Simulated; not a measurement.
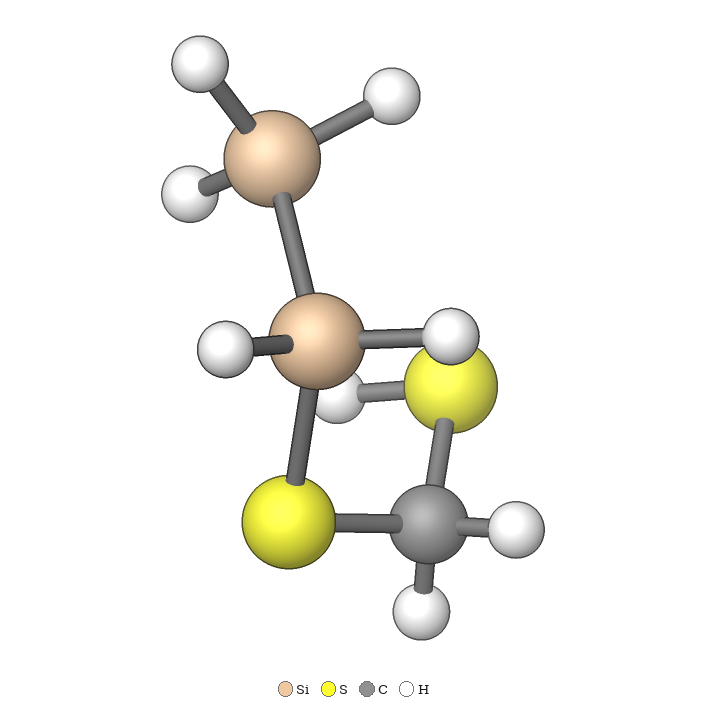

Starting geometry of the run.

Input file:

```yaml
crystal:
  periodic: [false, false, false]
  atoms:
    - {symbol: Si, position_ang: [-2.025721, -0.552043, -0.119382]}
    - {symbol: Si, position_ang: [0.135718, -1.444072, 0.082791]}
    - {symbol: S, position_ang: [1.670846, -0.369466, -0.962175]}
    - {symbol: C, position_ang: [1.849533, 1.069761, 0.122491]}
    - {symbol: S, position_ang: [0.343084, 1.993399, 0.488704]}
    - {symbol: H, position_ang: [-2.099740, 0.353580, -1.295740]}
    - {symbol: H, position_ang: [-2.993541, -1.666900, -0.335985]}
    - {symbol: H, position_ang: [-2.430580, 0.181302, 1.106769]}
    - {symbol: H, position_ang: [0.194566, -2.789510, -0.549314]}
    - {symbol: H, position_ang: [0.526174, -1.562429, 1.516642]}
    - {symbol: H, position_ang: [2.237554, 0.760651, 1.094193]}
    - {symbol: H, position_ang: [2.588060, 1.717696, -0.348436]}
    - {symbol: H, position_ang: [0.024446, 2.273332, -0.785560]}
basis:
  gaussian: {orbitals: "6-31G*"}
hamiltonian: {xc: {name: revPBE}, dispersion: d4}
md: {timestep: 0.5 fs, n_steps: 20, ensemble: nve, temperature: 700, initial_velocities: maxwell_boltzmann, seed: 849}
```

Command:

```sh
dft run in.yaml --threads 4 --pin off --events-out ev --progress --plain --max-ram 10444MiB
```

Output (its end):

```
mean field -38583.61555419 eV, -1417.9217187024 hartree, gradient 1.3e-5 eV, S^2 0.000000; 1 other end points of the search recorded, 0 dependent functions left out
the calculation of the forces begins
reference -38583.61560569 eV, -1417.9217205953 hartree; 37, 37 occupied and 70, 70 virtual orbitals, 1359 factors
md step    20: t =    10.00 fs  T =   408.6 K  F+E_penalty+E_count = -38584.70973750 eV  E_kin = 0.580909 eV  conserved = -38584.12882886 eV  (29 SCF iters, 3 dispersion substeps)
Total energy: -38584.70978900 eV, -1417.9619310903 hartree
Atom 0 at    -2.098976    -0.575006    -0.101361 Å, force     0.847610     1.002395    -0.374231 eV/Å
Atom 1 at     0.117719    -1.453654     0.047348 Å, force     0.574955    -0.852455     0.383840 eV/Å
Atom 2 at     1.705804    -0.381968    -0.941571 Å, force     0.150528     0.412722     0.118806 eV/Å
Atom 3 at     1.873260     1.173267     0.117177 Å, force     0.066166    -1.683534    -0.029761 eV/Å
Atom 4 at     0.377836     1.997109     0.499464 Å, force    -1.344736     0.898163     0.442715 eV/Å
Atom 5 at    -2.004358     0.221733    -1.415690 Å, force    -0.298935    -0.580354     0.255120 eV/Å
Atom 6 at    -2.982481    -1.754942    -0.094282 Å, force    -0.514126    -0.268086    -0.208056 eV/Å
Atom 7 at    -2.604466     0.489150     0.851895 Å, force     0.217550    -0.417947     0.114921 eV/Å
Atom 8 at     0.273412    -2.804566    -0.755304 Å, force    -0.365377     0.847536     0.582240 eV/Å
Atom 9 at     0.701935    -1.677303     1.459083 Å, force    -0.539812    -0.025194    -0.405505 eV/Å
Atom 10 at     2.241752     0.998679     1.135362 Å, force     0.678525    -0.484115    -0.088633 eV/Å
Atom 11 at     2.576184     1.711348    -0.478982 Å, force     0.773070     0.985137    -0.317932 eV/Å
Atom 12 at    -0.112363     2.036706    -0.748296 Å, force    -0.245418     0.165731    -0.473526 eV/Å
Dipole moment:    -0.101017     0.121259     0.081553 e Å
```

The run converged.

The calculation behind this (13 atoms in its input) took 20 s of wall time on 4 threads of Intel Xeon Platinum 8581C. The host was shared, so the time is rough. The program was a development build.
